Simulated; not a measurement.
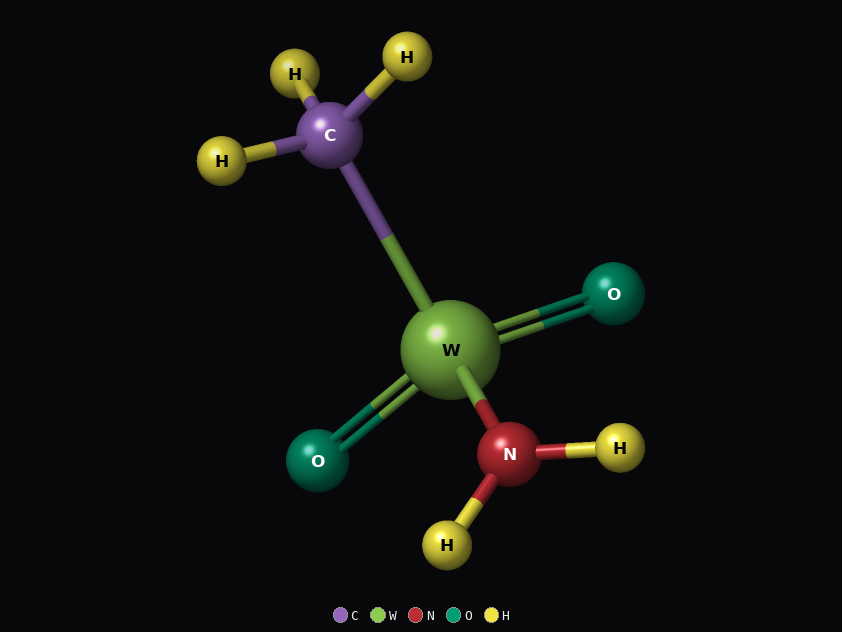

The picture shows the input geometry.

The calculation was set up as follows.

```yaml
crystal:
  periodic: [false, false, false]
  atoms:
    - {symbol: C, position_ang: [-1.528088, -0.299338, 0.173213]}
    - {symbol: W, position_ang: [0.304991, 0.452328, -0.572753]}
    - {symbol: N, position_ang: [1.732733, -0.210894, 0.557535]}
    - {symbol: O, position_ang: [0.424906, -0.133687, -2.172627]}
    - {symbol: O, position_ang: [0.166223, 2.153297, -0.503357]}
    - {symbol: H, position_ang: [-2.354411, 0.061837, -0.444349]}
    - {symbol: H, position_ang: [-1.528527, -1.392227, 0.150230]}
    - {symbol: H, position_ang: [-1.687883, 0.038960, 1.200337]}
    - {symbol: H, position_ang: [2.159378, 0.333823, 1.293574]}
    - {symbol: H, position_ang: [2.310679, -1.004109, 0.318207]}
basis:
  gaussian: {orbitals: def2-SVP}
hamiltonian: {xc: {name: BLYP}, dispersion: d3bjatm}
md: {timestep: 1 fs, n_steps: 50, ensemble: nvt_langevin, temperature: 1500, initial_velocities: maxwell_boltzmann, friction: 0.01, seed: 403}
```

Command:

```sh
dft run in.yaml --threads 4 --pin off --events-out ev --progress --plain --max-ram 10444MiB
```

Result (its end):

```
mean field -8524.34756552 eV, -313.2639950224 hartree, gradient 1.0e-5 eV, S^2 0.000000; 0 other end points of the search recorded, 0 dependent functions left out
the calculation of the forces begins
reference -8524.34797439 eV, -313.2640100481 hartree; 24, 24 occupied and 89, 89 virtual orbitals, 1213 factors
1213 factors; their error is unknown
mean field -8524.34756552 eV, -313.2639950224 hartree, gradient 1.5e-5 eV, S^2 0.000000; 1 other end points of the search recorded, 0 dependent functions left out
the calculation of the forces begins
reference -8524.34797439 eV, -313.2640100481 hartree; 24, 24 occupied and 89, 89 virtual orbitals, 1213 factors
md step    50: t =    50.00 fs  T =  1145.9 K  F+E_penalty+E_count = -8524.81856400 eV  E_kin = 1.481185 eV  (35 SCF iters, 23 dispersion substeps)
Total energy: -8524.81897287 eV, -313.2813189232 hartree
Atom 0 at    -1.761290    -0.268787    -0.003675 Å, force    -0.870193    -1.542042     1.353033 eV/Å
Atom 1 at     0.260405     0.387986    -0.508191 Å, force     0.292924     3.720433     1.304271 eV/Å
Atom 2 at     1.780681     0.055225     0.652333 Å, force     0.488201    -2.076705     0.214813 eV/Å
Atom 3 at     0.642775    -0.138830    -2.120261 Å, force    -0.305601    -0.046891    -0.237490 eV/Å
Atom 4 at     0.311822     2.183956    -0.206266 Å, force    -0.551100    -3.052515    -1.199194 eV/Å
Atom 5 at    -2.303223     0.755623     0.087241 Å, force     0.152142    -1.450095    -0.939454 eV/Å
Atom 6 at    -2.012165    -1.103887    -0.783798 Å, force    -0.263138     1.864717     0.421522 eV/Å
Atom 7 at    -2.175995    -0.850078     0.959917 Å, force     1.383155     1.157309    -1.220571 eV/Å
Atom 8 at     2.182782     0.903509     1.007272 Å, force     0.424596     0.732311     0.645605 eV/Å
Atom 9 at     2.464726    -0.739598     0.746158 Å, force    -0.750985     0.693477    -0.342535 eV/Å
Dipole moment:     0.162526    -0.496654     0.584421 e Å
```

Self-consistency was reached.

The calculation behind this (10 atoms in its input) took 58 s of wall time on 4 threads of Arm Neoverse V2. The host was shared, and the program was a development build.
